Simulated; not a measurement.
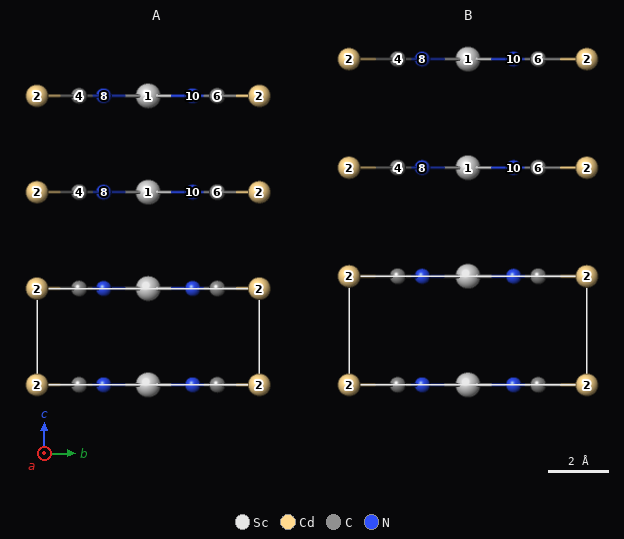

Two geometries of a crystal of ScCdC4N4 (a generated structure, set up in P4/mmm) (coarse preliminary run), drawn at one scale. One is the start of a relaxation, the other its converged end. The picture is a ball-and-stick view of the cell of the calculation, repeated 1 × 1 × 3 with one cell outlined, seen along the a axis.

Level of theory: DFT PBE, scalar-relativistic, plane waves, PAW. (plane-wave cutoff 420 eV; k-point mesh 2 × 2 × 6; occupations gaussian; smearing width 0.1 eV; no spin polarisation; cell and atoms relaxed; force threshold 0.04 eV/Å; at most 70 steps)

Question: Which of the two is the end point?

Answer: Structure B is the relaxed one. The largest moves relative to the cell, 0.18 Å, are those of C atoms. Largest moves by element: C 0.18 Å, N 0.09 Å. Sc and Cd stay in place. The drawn cell changes as follows: a = b 7.483 → 8.007 Å (+7.0 %), c 3.242 → 3.654 Å (+12.7 %); the volume changes by +29.1 %. Some distances before and after: Sc–Sc 3.242 → 3.654 Å, C–Cd 2.001 → 2.316 Å, N–Sc 2.120 → 2.176 Å. The space group stays P4/mmm (No. 123). The energy falls by 267 meV per atom in 5 accepted moves (7 points after the start). Largest force component: 2.8 eV/Å at the start, 0.003 eV/Å at the end. The pressure goes from 13.06 to 0.07 GPa. The SCF was repeated twice at an unchanged geometry on a basis and grid sized afresh for the cell, which shifted the energy by 18.2 meV per atom at most. Cost: 56 s on 1 thread of Intel(R) Xeon(R) Platinum 8488C (Sapphire Rapids), on a shared host, peak memory 0.57 GiB.

Limits of the set-up: the k-point mesh may be coarse for a cell with partly filled bands; without a dispersion correction the spacing of layers or molecules that only dispersion holds together is unreliable.
